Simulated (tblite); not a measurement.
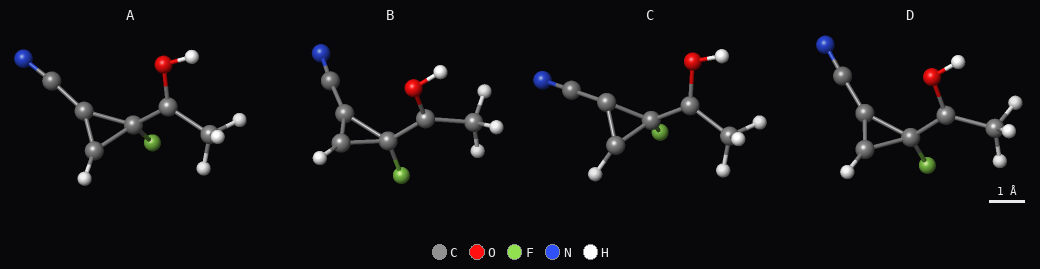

4 geometries from one relaxation of C₆H₅FNO (multiplicity 2), in shuffled order. The picture is a ball-and-stick view, seen at a tilt.

Computed with tblite 0.8.0, GFN2-xTB geometry optimisation, gas phase. 

Order the frames from highest to lowest energy.

C, A, D, B. They are steps 0, 27, 64, 120, at +1.591 eV, +0.271 eV, +0.080 eV relative to the last. Over 120 geometry steps the energy falls by 1.591 eV. The largest move after the best rigid fit is that of the F atom, 1.48 Å. Largest moves by element: F 1.48 Å, N 1.46 Å, H 1.40 Å, O 1.16 Å, C 0.75 Å. Near-neighbour distances that change, for instance: C–C 1.441 → 1.569 Å, C–C 1.411 → 1.365 Å, C–C 1.436 → 1.481 Å, C–C 1.460 → 1.432 Å. Bond angles that change, for instance: C–C–C 123.8° → 156.3°, C–C–H 123.2° → 147.6°, C–C–C 128.2° → 142.6°. Groups turn about C–C by about 80°. Cost: 0.81 s on 1 thread of Arm Neoverse V1, on a shared host.
